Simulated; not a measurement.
**Li6Rh: a trial structure relaxed**

Aim: relax a trial structure of Li6Rh and see where it ends.

Program: an electronic-structure code. Level of theory: DFT PBE, scalar-relativistic, plane waves, PAW. These are calculated values, not measurements.

### Step 1. The structure to begin with

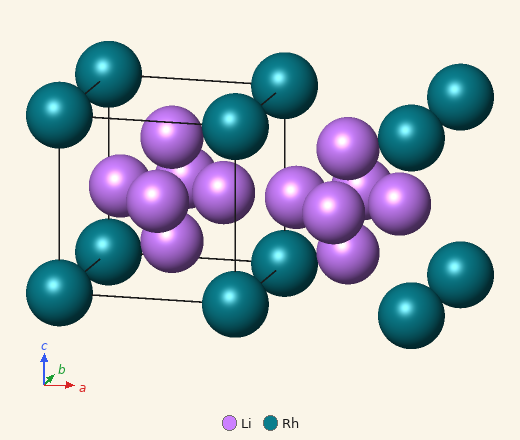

The starting structure, seen slightly off an axis (lithium purple, rhodium blue). 2×1×1 cells are drawn. Atoms on the faces are drawn again on the opposite ones.

Structure file:

```
CELL_PARAMETERS angstrom
4.24117 0.00000 0.00000
0.00000 4.24117 0.00000
0.00000 0.00000 4.24117
ATOMIC_POSITIONS crystal
Li 0.20700 0.50000 0.50000
Li 0.50000 0.20700 0.50000
Li 0.79300 0.50000 0.50000
Li 0.50000 0.79300 0.50000
Li 0.50000 0.50000 0.20700
Li 0.50000 0.50000 0.79300
Rh 0.00000 0.00000 0.00000
```

A structure generator made this guess: species swapped into a database cell of NdB6 (Pm-3m, No. 221), with Rh on the Nd sites and Li on the B sites. The dimensions are guesses.

### Step 2. The guess as it stands, on a coarse mesh

The input, input.yaml:

```yaml
crystal:
  lattice:
    - [4.24117236, 0.0, 0.0]
    - [0.0, 4.24117236, 0.0]
    - [0.0, 0.0, 4.24117236]
  atoms:
    - { symbol: Li, position: [0.207, 0.5, 0.5] }
    - { symbol: Li, position: [0.5, 0.207, 0.5] }
    - { symbol: Li, position: [0.793, 0.5, 0.5] }
    - { symbol: Li, position: [0.5, 0.793, 0.5] }
    - { symbol: Li, position: [0.5, 0.5, 0.207] }
    - { symbol: Li, position: [0.5, 0.5, 0.793] }
    - { symbol: Rh, position: [0.0, 0.0, 0.0] }
basis:
  ecutwfc: 420
kpoints:
  mp_grid: { grid: [4, 4, 4] }
hamiltonian:
  xc: pbe
scf:
  occupations: { method: gaussian, width: 0.1 }
  lower_state_search: "off"
output:
  forces: true
  stress: true
  eigenvalues: true
```

On the command line:

```console
$ dft run input.yaml --threads 1 --pin off --max-ram 2048MiB --backend cpu --events-out ev --progress --plain --runs-dir out
```

Output (excerpt; [...] marks lines left out):

```text
[...]
SCF converged after 7 iterations
Free energy (F): -7616.634123 eV
[...]
E sigma→0 (E₀):  -7616.616639 eV
Entropy (-TS):   -0.034969 eV (-4.996 meV/atom)
Fermi energy:    6.837449 eV
[...]
--- Forces (eV/Å), atoms counted from 1 ---
  atom   1  Li    -6.33950171    -0.00000000     0.00000000
  atom   2  Li     0.00000000    -6.33950171     0.00000000
  atom   3  Li     6.33950171     0.00000000     0.00000000
  atom   4  Li    -0.00000000     6.33950171     0.00000000
  atom   5  Li     0.00000000     0.00000000    -6.33950171
  atom   6  Li     0.00000000    -0.00000000     6.33950171
  atom   7  Rh    -0.00000000     0.00000000     0.00000000
[...]
--- Stress (GPa, compression-positive) ---
       31.521082       0.000000       0.000000
        0.000000      31.521082       0.000000
        0.000000       0.000000      31.521082
  P = ⅓ Tr σ = 31.5211 GPa (315.211 kbar)
--- Band table (eV; the first three rows and the last of 10) ---
  k-point 0: bands = ["-70.5266", "-41.8255", "-40.5597", "-40.5597", "-40.5597", "-40.5511", "-40.5511", "-38.4053", "-38.4053", "-38.4053", "2.5663", "5.2874", "5.2874", "5.8947", "5.8947", "5.8947", "6.4881", "7.4075", "7.4075", "7.4075", "11.7922", "11.7922", "13.2444", "13.2444", "13.2444"]
[...]
```

Run time: 0.78 s. Hardware: 1 thread of Intel Xeon 6975P-C (Granite Rapids), shared host; peak memory 0.4 GiB.

The probe gives pressure 31.5 GPa, largest force 6.34 eV/Å, gap on this mesh none (metal). A guess like this is first relaxed loosely on the coarse mesh.

### Step 3. Coarse relaxation

Edit input.yaml of step 2 so:

```diff
@@ -26 +26,6 @@
   eigenvalues: true
+relax:
+  adjacent_minimum: "off"
+  f_tol: 0.04
+  max_steps: 70
+  cell: { stress_tol: 0.4 }
```

On the command line:

```console
$ dft run input.yaml --threads 1 --pin off --max-ram 2048MiB --backend cpu --events-out ev --progress --plain --runs-dir out
```

Output:

```text
Warning: RAYON_NUM_THREADS=1 ignored (pool sized by the plan → 1); use --threads N
Engine: dft, x86_64-unknown-linux-gnu
Pseudopotentials: kind: paw
Pseudopotential: Li, paw, valence charge 3, recommended cutoff 420 eV (normal), Li.paw
Pseudopotential: Rh, paw, valence charge 17, recommended cutoff 420 eV (normal), Rh.paw
Functional definition: PBE
  parameter kappa = 0.804
  parameter beta = 0.06672455060314922
  exchange = pbe_x(kappa = kappa, mu = beta*pi^2/3)
  correlation = pbe_c(beta = beta)
Crystal: 7 atoms, lattice volume = 76.288 Å³
Basis set: ecut = 420 eV, 1503 PW (Γ), exchange–correlation on 60×60×60 points (8 copies of the dense FFT grid, shifted against one another)
Bands: 25, of which v1, the nominal top of the filled ones, is band 18 counted from 1 (17 counted from 0)
Symmetry: 48 space group operations
Space group: Pm-3m (ITA 221), of the structure as read, at distance tolerance 4.2e-5 Å
k-points: 10 of 64
Non-local potential: Li, projectors of the file, l = 0: 3, l = 1: 2, l = 2: 1
Non-local potential: Rh, projectors of the file, l = 0: 3, l = 1: 2, l = 2: 2, l = 3: 1
PAW form: soft (Blöchl's): semilocal exchange-correlation on the pseudo side does not see the compensation charge
PAW one-centre angular grid: Li, 110 points (default); XC on 64 Gauss nodes
PAW one-centre angular grid: Rh, 590 points (default); XC on 64 Gauss nodes
Initial density: superposition of atomic densities (neutral atoms: chi_scale 0, normalization atom), corrected by the library's trained network
Initial wavefunctions: pseudopotential atomic-orbital guess
Functional: x = pbe(κ = 0.804, μ = 0.2195149727645171), c = pbe(β = 0.06672455060314922)
SCF iter   1: F=—  HF=-7616.711729 eV  |F-HF|=—  |Δ(HF+E_count)|=         —  Δρ=1.93e-2  dr2=4.80e-1  ethr=1.77e-3  ⟨swp⟩=5.5  Hψ=1121  notcnv=0  defer=3
preconditioner: auto → Kerker (q_TF=auto, 2.396 Å⁻¹)  [metal: Δε(μ)=0.024 eV  Ē_g=5.380 eV  σ=0.100 eV  W_gap=0.14  n_scr=18 (ndim 8)  ℏωp=16.5 eV  f_vac=0.000  D(μ)=6.48/eV (n_scr^D=80)]
SCF iter   2: F=—  HF=-7616.660419 eV  |F-HF|=—  |Δ(HF+E_count)|=   5.13e-2  Δρ=1.07e-2  dr2=1.48e-1  ethr=1.37e-3  ⟨swp⟩=1.3  Hψ=335  notcnv=0  defer=12
SCF iter   3: F=—  HF=-7616.635531 eV  |F-HF|=—  |Δ(HF+E_count)|=   2.49e-2  Δρ=2.43e-3  dr2=1.36e-2  ethr=4.23e-4  ⟨swp⟩=2.0  Hψ=275  notcnv=0  defer=15
SCF iter   4: F=—  HF=-7616.634239 eV  |F-HF|=—  |Δ(HF+E_count)|=   1.29e-3  Δρ=9.20e-4  dr2=1.18e-3  ethr=3.90e-5  ⟨swp⟩=1.0  Hψ=225  notcnv=0  defer=15
SCF iter   5: F=—  HF=-7616.634120 eV  |F-HF|=—  |Δ(HF+E_count)|=   1.19e-4  Δρ=1.77e-4  dr2=2.90e-5  ethr=3.36e-6  ⟨swp⟩=2.2  Hψ=290  notcnv=0  defer=15
SCF iter   6: F=—  HF=-7616.634123 eV  |F-HF|=—  |Δ(HF+E_count)|=   3.22e-6  Δρ=3.48e-5  dr2=1.15e-6  ethr=8.27e-8  ⟨swp⟩=2.4  Hψ=316  notcnv=0  defer=15
SCF iter   7: F=-7616.634123 eV  HF=-7616.634123 eV  |F-HF|=1.01e-8  |Δ(HF+E_count)|=   1.57e-7  Δρ=9.50e-6  dr2=7.47e-8  ethr=2.86e-10  ⟨swp⟩=8.1  Hψ=1187  notcnv=0
SCF 1 converged in 7 iterations: F = -7616.634123 eV  dr2 = 7.47e-8
relax step   1: F+E_penalty+E_count = -7616.63412332 eV  Δ(F+E_penalty+E_count) = +0.000e0 eV  max|allowed force component| = 6.340e0 eV/Å  Δτ_max = 0.0000 Å  P = +31.521 GPa  Ω = 76.288 Å³  (7 SCF iters, dr2 threshold 1.00e-7 eV, accepted)
Crystal: 7 atoms, lattice volume = 83.426 Å³
Basis set: ecut = 420 eV, 1647 PW (Γ), exchange–correlation on 60×60×60 points (8 copies of the dense FFT grid, shifted against one another)
Initial density: handed on by an earlier stage of this run
Initial wavefunctions: those handed on with the density
SCF iter   1: F=—  HF=-7619.617306 eV  |F-HF|=—  |Δ(HF+E_count)|=         —  Δρ=5.61e-2  dr2=6.66e0  ethr=3.10e-3  ⟨swp⟩=4.7  Hψ=930  notcnv=0  defer=2
preconditioner: auto → Kerker (q_TF=auto, 2.361 Å⁻¹)  [metal: Δε(μ)=0.045 eV  Ē_g=5.320 eV  σ=0.100 eV  W_gap=0.24  n_scr=18 (ndim 8)  ℏωp=15.7 eV  f_vac=0.000  D(μ)=6.05/eV (n_scr^D=80)]
SCF iter   2: F=—  HF=-7619.074529 eV  |F-HF|=—  |Δ(HF+E_count)|=   5.43e-1  Δρ=1.57e-2  dr2=6.24e-1  ethr=3.10e-3  ⟨swp⟩=2.0  Hψ=374  notcnv=0  defer=14
preconditioner: auto → Resta (q_TF=auto, 2.361 Å⁻¹)  ε∞=10.6  [insulator: Δε(μ)=0.125 eV  Ē_g=5.073 eV  σ=0.100 eV  W_gap=0.62  n_scr=18 (ndim 8)  ℏωp=15.7 eV  f_vac=0.000  D(μ)=4.31/eV (n_scr^D=32)  ε∞_Penn≈10.6]
SCF iter   3: F=—  HF=-7619.020344 eV  |F-HF|=—  |Δ(HF+E_count)|=   5.42e-2  Δρ=5.08e-3  dr2=5.97e-2  ethr=1.78e-3  ⟨swp⟩=1.0  Hψ=260  notcnv=0  defer=19
SCF iter   4: F=—  HF=-7619.012909 eV  |F-HF|=—  |Δ(HF+E_count)|=   7.43e-3  Δρ=1.38e-3  dr2=1.58e-3  ethr=1.71e-4  ⟨swp⟩=1.1  Hψ=290  notcnv=0  defer=20
SCF iter   5: F=—  HF=-7619.012744 eV  |F-HF|=—  |Δ(HF+E_count)|=   1.65e-4  Δρ=5.08e-4  dr2=3.20e-4  ethr=4.50e-6  ⟨swp⟩=1.0  Hψ=226  notcnv=0  defer=20
SCF iter   6: F=—  HF=-7619.012500 eV  |F-HF|=—  |Δ(HF+E_count)|=   2.43e-4  Δρ=1.71e-4  dr2=5.56e-5  ethr=9.15e-7  ⟨swp⟩=1.9  Hψ=262  notcnv=0  defer=20
SCF iter   7: F=-7619.012497 eV  HF=-7619.012497 eV  |F-HF|=2.98e-8  |Δ(HF+E_count)|=   3.30e-6  Δρ=2.37e-5  dr2=4.83e-7  ethr=2.00e-9  ⟨swp⟩=7.3  Hψ=1137  notcnv=0
SCF 2 converged in 7 iterations: F = -7619.012497 eV  dr2 = 4.83e-7
relax step   2: F+E_penalty+E_count = -7619.01249701 eV  Δ(F+E_penalty+E_count) = -2.378e0 eV  max|allowed force component| = 4.538e0 eV/Å  Δτ_max = 0.0355 Å  P = +22.739 GPa  Ω = 83.426 Å³  energy of the carried Pulay correction = -7.606e-4 eV  (7 SCF iters, dr2 threshold 7.00e-7 eV, accepted)
Crystal: 7 atoms, lattice volume = 95.835 Å³
Basis set: ecut = 420 eV, 1863 PW (Γ), exchange–correlation on 60×60×60 points (8 copies of the dense FFT grid, shifted against one another)
SCF iter   1: F=—  HF=-7623.451569 eV  |F-HF|=—  |Δ(HF+E_count)|=         —  Δρ=7.14e-2  dr2=1.35e1  ethr=3.10e-3  ⟨swp⟩=6.7  Hψ=1221  notcnv=0  defer=2
preconditioner: auto → Kerker (q_TF=auto, 2.307 Å⁻¹)  [metal: Δε(μ)=0.046 eV  Ē_g=5.309 eV  σ=0.100 eV  W_gap=0.25  n_scr=18 (ndim 8)  ℏωp=14.7 eV  f_vac=0.000  D(μ)=5.29/eV (n_scr^D=56)]
SCF iter   2: F=—  HF=-7622.037509 eV  |F-HF|=—  |Δ(HF+E_count)|=    1.41e0  Δρ=2.34e-2  dr2=1.83e0  ethr=3.10e-3  ⟨swp⟩=2.0  Hψ=405  notcnv=0  defer=20
SCF iter   3: F=—  HF=-7621.840704 eV  |F-HF|=—  |Δ(HF+E_count)|=   1.97e-1  Δρ=1.04e-2  dr2=9.48e-2  ethr=3.10e-3  ⟨swp⟩=1.9  Hψ=328  notcnv=0  defer=19
SCF iter   4: F=—  HF=-7621.834394 eV  |F-HF|=—  |Δ(HF+E_count)|=   6.31e-3  Δρ=6.44e-3  dr2=8.69e-2  ethr=2.71e-4  ⟨swp⟩=2.0  Hψ=382  notcnv=0  defer=21
SCF iter   5: F=—  HF=-7621.829498 eV  |F-HF|=—  |Δ(HF+E_count)|=   4.90e-3  Δρ=3.50e-3  dr2=2.63e-2  ethr=2.48e-4  ⟨swp⟩=1.0  Hψ=238  notcnv=0  defer=21
SCF iter   6: F=—  HF=-7621.827461 eV  |F-HF|=—  |Δ(HF+E_count)|=   2.04e-3  Δρ=6.49e-4  dr2=9.74e-4  ethr=7.51e-5  ⟨swp⟩=1.0  Hψ=228  notcnv=0  defer=21
SCF iter   7: F=—  HF=-7621.827384 eV  |F-HF|=—  |Δ(HF+E_count)|=   7.64e-5  Δρ=8.19e-5  dr2=1.31e-5  ethr=2.78e-6  ⟨swp⟩=1.2  Hψ=258  notcnv=0  defer=21
SCF iter   8: F=—  HF=-7621.826521 eV  |F-HF|=—  |Δ(HF+E_count)|=   8.63e-4  Δρ=1.37e-5  dr2=2.25e-7  ethr=2.00e-9  ⟨swp⟩=8.6  Hψ=1405  notcnv=0
SCF iter   9: F=-7621.826521 eV  HF=-7621.826521 eV  |F-HF|=9.36e-8  |Δ(HF+E_count)|=   3.00e-8  Δρ=7.62e-6  dr2=1.10e-7  ethr=6.43e-10  ⟨swp⟩=2.5  Hψ=769  notcnv=0
SCF 3 converged in 9 iterations: F = -7621.826521 eV  dr2 = 1.10e-7
relax step   3: F+E_penalty+E_count = -7621.82652073 eV  Δ(F+E_penalty+E_count) = -2.814e0 eV  max|allowed force component| = 8.437e-1 eV/Å  Δτ_max = 0.0969 Å  P = +10.074 GPa  Ω = 95.835 Å³  energy of the carried Pulay correction = -1.934e-3 eV  (9 SCF iters, dr2 threshold 7.00e-7 eV, accepted)
[... from here on, the SCF cycles and remarks between the steps are left out ...]
relax step   4: F+E_penalty+E_count = -7622.37508994 eV  Δ(F+E_penalty+E_count) = -5.486e-1 eV  max|allowed force component| = 2.673e-1 eV/Å  Δτ_max = 0.0289 Å  P = +5.032 GPa  Ω = 106.634 Å³  energy of the carried Pulay correction = -2.828e-3 eV  (8 SCF iters, dr2 threshold 7.00e-7 eV, accepted)
relax step   5: F+E_penalty+E_count = -7622.62041891 eV  Δ(F+E_penalty+E_count) = -2.453e-1 eV  max|allowed force component| = 6.411e-2 eV/Å  Δτ_max = 0.0171 Å  P = +2.578 GPa  Ω = 116.289 Å³  energy of the carried Pulay correction = -3.544e-3 eV  (8 SCF iters, dr2 threshold 7.00e-7 eV, accepted)
relax step   6: F+E_penalty+E_count = -7622.70668748 eV  Δ(F+E_penalty+E_count) = -8.627e-2 eV  max|allowed force component| = 1.530e-3 eV/Å  Δτ_max = 0.0137 Å  P = -0.189 GPa  Ω = 127.624 Å³  energy of the carried Pulay correction = -4.301e-3 eV  (8 SCF iters, dr2 threshold 7.00e-7 eV, accepted)
relax step   7: F+E_penalty+E_count = -7622.90601579 eV  Δ(F+E_penalty+E_count) = -1.993e-1 eV  max|allowed force component| = 1.461e-3 eV/Å  Δτ_max = 0.0000 Å  P = +2.253 GPa  Ω = 127.624 Å³  stress off target by 2.25e0 GPa  SCF on the basis re-selected at this cell (its energy is not comparable with the rows above)  (7 SCF iters)
relax step   8: F+E_penalty+E_count = -7623.01632186 eV  Δ(F+E_penalty+E_count) = -1.103e-1 eV  max|allowed force component| = 6.111e-3 eV/Å  Δτ_max = 0.0097 Å  P = +1.341 GPa  Ω = 137.701 Å³  energy of the carried Pulay correction = -8.201e-4 eV  (8 SCF iters, dr2 threshold 7.00e-7 eV, accepted)
relax step   9: F+E_penalty+E_count = -7623.09866238 eV  Δ(F+E_penalty+E_count) = -8.234e-2 eV  max|allowed force component| = 1.677e-3 eV/Å  Δτ_max = 0.0148 Å  P = +0.328 GPa  Ω = 154.912 Å³  energy of the carried Pulay correction = -2.797e-3 eV  (9 SCF iters, dr2 threshold 7.00e-7 eV, accepted)
relax step  10: F+E_penalty+E_count = -7623.10576657 eV  Δ(F+E_penalty+E_count) = -7.104e-3 eV  max|allowed force component| = 1.673e-3 eV/Å  Δτ_max = 0.0056 Å  P = +0.050 GPa  Ω = 161.523 Å³  energy of the carried Pulay correction = -3.464e-3 eV  (10 SCF iters, accepted)
Basis set: ecut = 420 eV, 3119 PW (Γ), exchange–correlation on 80×80×80 points (8 copies of the dense FFT grid, shifted against one another)
iter 1 solved again at ethr=5.92e-6 eV; its pass at ethr=3.10e-3 eV (dr2=2.07e-3 eV) is discarded
SCF iter   1: F=—  HF=-7623.086139 eV  |F-HF|=—  |Δ(HF+E_count)|=         —  Δρ=1.22e-3  dr2=5.37e-4  ethr=5.92e-6  ⟨swp⟩=1.6  Hψ=1497  notcnv=0
preconditioner: auto → Kerker (q_TF=auto, 2.114 Å⁻¹)  [metal: Δε(μ)=0.039 eV  Ē_g=2.970 eV  σ=0.100 eV  W_gap=0.22  n_scr=26 (ndim 8)  ℏωp=11.3 eV  f_vac=0.000  D(μ)=6.88/eV (n_scr^D=56)]
SCF iter   2: F=—  HF=-7623.104781 eV  |F-HF|=—  |Δ(HF+E_count)|=   1.86e-2  Δρ=5.95e-4  dr2=4.65e-5  ethr=1.54e-6  ⟨swp⟩=2.0  Hψ=304  notcnv=0
SCF iter   3: F=—  HF=-7623.109300 eV  |F-HF|=—  |Δ(HF+E_count)|=   4.52e-3  Δρ=2.89e-4  dr2=4.02e-5  ethr=1.33e-7  ⟨swp⟩=2.0  Hψ=307  notcnv=0
SCF iter   4: F=—  HF=-7623.110465 eV  |F-HF|=—  |Δ(HF+E_count)|=   1.17e-3  Δρ=1.57e-5  dr2=5.93e-7  ethr=1.15e-7  ⟨swp⟩=1.3  Hψ=270  notcnv=0
SCF iter   5: F=—  HF=-7623.110460 eV  |F-HF|=—  |Δ(HF+E_count)|=   5.01e-6  Δρ=1.08e-5  dr2=2.90e-7  ethr=1.69e-9  ⟨swp⟩=2.0  Hψ=279  notcnv=0
SCF iter   6: F=—  HF=-7623.110460 eV  |F-HF|=—  |Δ(HF+E_count)|=   8.31e-9  Δρ=2.17e-6  dr2=1.73e-8  ethr=8.30e-10  ⟨swp⟩=1.0  Hψ=250  notcnv=0
SCF iter   7: F=-7623.110460 eV  HF=-7623.110460 eV  |F-HF|=3.09e-11  |Δ(HF+E_count)|=  3.20e-10  Δρ=3.01e-7  dr2=2.83e-10  ethr=1.28e-11  ⟨swp⟩=3.8  Hψ=669  notcnv=0
SCF 11 converged in 7 iterations: F = -7623.110460 eV  dr2 = 2.83e-10
relax step  11: F+E_penalty+E_count = -7623.11046037 eV  Δ(F+E_penalty+E_count) = -4.694e-3 eV  max|allowed force component| = 1.535e-3 eV/Å  Δτ_max = 0.0000 Å  P = +0.114 GPa  Ω = 161.523 Å³  stress off target by 1.14e-1 GPa  SCF on the basis re-selected at this cell (its energy is not comparable with the rows above)  (7 SCF iters)
basis re-selected at this cell: Δ(F+E_penalty+E_count) = -4.694e-3 eV, ΔP = +0.065 GPa vs the last step (what re-selecting the basis moved, of the pressure what is left beyond the Pulay correction that the steps carried, after the strain that the cell walked since its last selection, with what the two solves' SCF thresholds leave and, on support functions, any second-order correction that the steps lacked; it is no measure of the basis error at this ecutwfc). The dense FFT grid was sized anew with the basis: this SCF ran on 40×40×40 points, the steps before it on 36×36×36, so part of this shift can come from that change (see relax.cell in the input reference). This SCF's stress stands 1.14e-1 GPa from its target on what of the cell is left free (relax.cell.stress_tol is 4.00e-1 GPa) and its largest allowed force component is 1.53e-3 eV/Å (relax.f_tol is 4.00e-2 eV/Å): within both
SCF converged after 7 iterations
Free energy (F): -7623.110460 eV
Harris-Foulkes:  -7623.110460 eV  (|F-HF|=3.09e-11)
Internal energy: -7623.075727 eV  (E = F + TS)
E sigma→0 (E₀):  -7623.093094 eV
Entropy (-TS):   -0.034734 eV (-4.962 meV/atom)
Fermi energy:    1.611241 eV
--- Per-component energies (eV) ---
  E_band       = -942.303775
  E_kinetic    = 701.108260
  E_local      = -4165.333748  (includes V_loc(G=0)·N_el)
  E_nonlocal   = 163.096498
  E_hartree    = 1529.990340
  E_xc         = -277.428262
  E_vxc        = -349.445834  (∫ρ·V_xc dr)
  E_paw        = -3716.267782  (= ΣΔE_a)
  E_vpaw       = -351.711157  (= ΣTr[D̂ρ^β])
  E_aug_tail   = 0.000957  (compensation charges beyond the density's cutoff)
  E_ewald      = -1858.241990
  E_smearing   = -0.034734  (= −TS)
  E_closure    = 0.000000  (closes the sum)
  Σ components = -7623.110460   (vs F -7623.110460, Δ=0.00e0)
--- Forces (eV/Å), atoms counted from 1 ---
  atom   1  Li     0.00153477     0.00000000     0.00000000
  atom   2  Li     0.00000000     0.00153477    -0.00000000
  atom   3  Li    -0.00153477    -0.00000000    -0.00000000
  atom   4  Li    -0.00000000    -0.00153477     0.00000000
  atom   5  Li     0.00000000    -0.00000000     0.00153477
  atom   6  Li    -0.00000000     0.00000000    -0.00153477
  atom   7  Rh     0.00000000     0.00000000     0.00000000
  max |Σ_I F_I| component: 1.43e-17 eV/Å
--- Stress (GPa, compression-positive) ---
        0.114429       0.000000      -0.000000
        0.000000       0.114429      -0.000000
        0.000000      -0.000000       0.114429
  P = ⅓ Tr σ = 0.1144 GPa (1.144 kbar)
--- Band table (eV; the first three rows and the last of 10) ---
  k-point 0: bands = ["-74.9717", "-45.8204", "-45.7305", "-45.7305", "-45.5955", "-45.5955", "-45.5955", "-42.9021", "-42.9021", "-42.9021", "-1.4286", "1.1705", "1.1705", "1.3185", "1.3762", "1.3762", "1.3762", "2.0814", "2.0814", "2.0814", "3.9872", "3.9872", "5.8127", "6.1980", "6.1980"]
  k-point 1: bands = ["-74.9717", "-45.8120", "-45.7432", "-45.7305", "-45.5955", "-45.5955", "-45.5911", "-42.9021", "-42.9021", "-42.9021", "-1.1901", "0.5159", "1.1968", "1.2452", "1.2452", "1.3241", "1.3871", "2.1755", "2.4852", "2.4852", "4.0526", "4.7030", "4.7342", "4.7342", "5.4392"]
  k-point 2: bands = ["-74.9717", "-45.7994", "-45.7597", "-45.7305", "-45.5955", "-45.5955", "-45.5872", "-42.9022", "-42.9021", "-42.9021", "-0.5798", "-0.4177", "1.1595", "1.1595", "1.2240", "1.3981", "1.4821", "2.1061", "3.3757", "3.3757", "3.4447", "3.4447", "4.1473", "5.0940", "5.4074"]
  k-point 9: bands = ["-74.9717", "-45.7597", "-45.7597", "-45.7597", "-45.6569", "-45.5658", "-45.5658", "-42.9021", "-42.9021", "-42.9021", "0.0756", "0.8493", "0.8493", "0.8493", "1.4893", "1.4893", "1.6368", "1.6368", "1.6368", "2.4509", "2.7526", "2.7526", "2.7526", "6.0315", "6.0315"]
--- Relaxed structure (9 steps of the walk, 9 accepted, 2 SCFs on fresh bases) ---
  F+E_penalty+E_count = -7623.11046037 eV   max|allowed force component| = 1.535e-3 eV/Å   (the final SCF, on the basis selected at the relaxed cell)
  cell:  # Å, volume = 161.5235 Å³
    - [5.446011589851573, 3.8679093049776984e-33, -2.567906592516314e-34]
    - [-7.543225615516678e-34, 5.446011589851573, -2.5679065925163143e-34]
    - [-3.081487911019578e-33, -2.5679065925163143e-34, 5.446011589851573]
  atoms:
    - { symbol: Li, position: [0.18332282020145793, 0.5, 0.5] }
    - { symbol: Li, position: [0.5, 0.18332282020145793, 0.5] }
    - { symbol: Li, position: [0.816677179798542, 0.5, 0.5] }
    - { symbol: Li, position: [0.5, 0.816677179798542, 0.5] }
    - { symbol: Li, position: [0.5, 0.5, 0.18332282020145793] }
    - { symbol: Li, position: [0.5, 0.5, 0.816677179798542] }
    - { symbol: Rh, position: [5.843140018606396e-20, 3.2137270102337767e-19, 3.2137270102338085e-19] }
```

Run time: 13 s. Hardware: 1 thread of Intel Xeon 6975P-C (Granite Rapids), shared host; peak memory 0.48 GiB.

Step by step:

| step | energy from step 1 (eV/cell) | largest force component (eV/Å) | pressure (GPa) | volume (Å³) |
| --- | --- | --- | --- | --- |
| 1 | 0.0000 | 6.3395 | 31.52 | 76.29 |
| 2 | -2.3784 | 4.5379 | 22.74 | 83.43 |
| 3 | -5.1924 | 0.8437 | 10.07 | 95.83 |
| 4 | -5.7410 | 0.2673 | 5.03 | 106.63 |
| 5 | -5.9863 | 0.0641 | 2.58 | 116.29 |
| 6 | -6.0726 | 0.0015 | -0.19 | 127.62 |
| 7 | -6.2719 | 0.0015 | 2.25 | 127.62 |
| 8 | -6.3822 | 0.0061 | 1.34 | 137.70 |
| 9 | -6.4645 | 0.0017 | 0.33 | 154.91 |
| 10 | -6.4716 | 0.0017 | 0.05 | 161.52 |
| 11 | -6.4763 | 0.0015 | 0.11 | 161.52 |

Step 1 is the start. Steps 7, 11 each repeat the geometry before them on a plane-wave basis chosen anew, so the energy can jump there without any move.

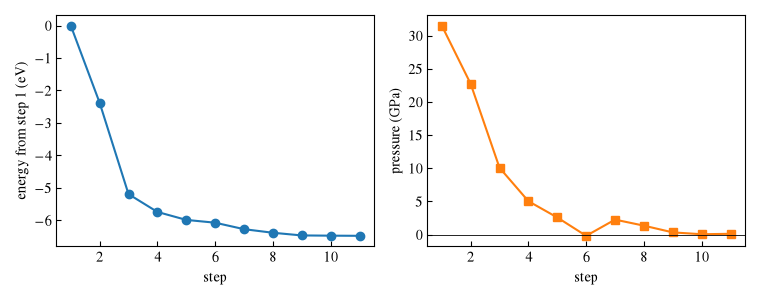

Energy and pressure along the relaxation.

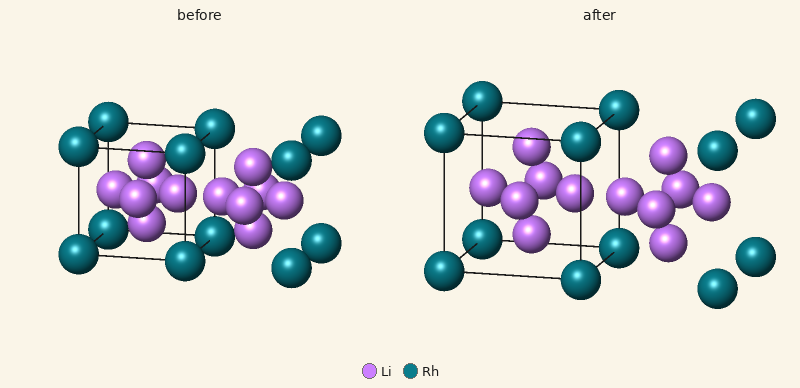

Before and after, at one scale.

|  | before | after | change |
| --- | --- | --- | --- |
| a (Å) | 4.241 | 5.446 | +28.4 % |
| b (Å) | 4.241 | 5.446 | +28.4 % |
| c (Å) | 4.241 | 5.446 | +28.4 % |
| volume (Å³/atom) | 10.90 | 23.07 | +111.7 % |
| shortest distance (Å) | 1.756 | 1.997 | +13.7 % |
| space group (0.01 Å) | Pm-3m | Pm-3m | same |

Forces and stress were held to the start's 48 operations: a distortion of lower symmetry was not tested.

(Part 1 of 3 ends here.)
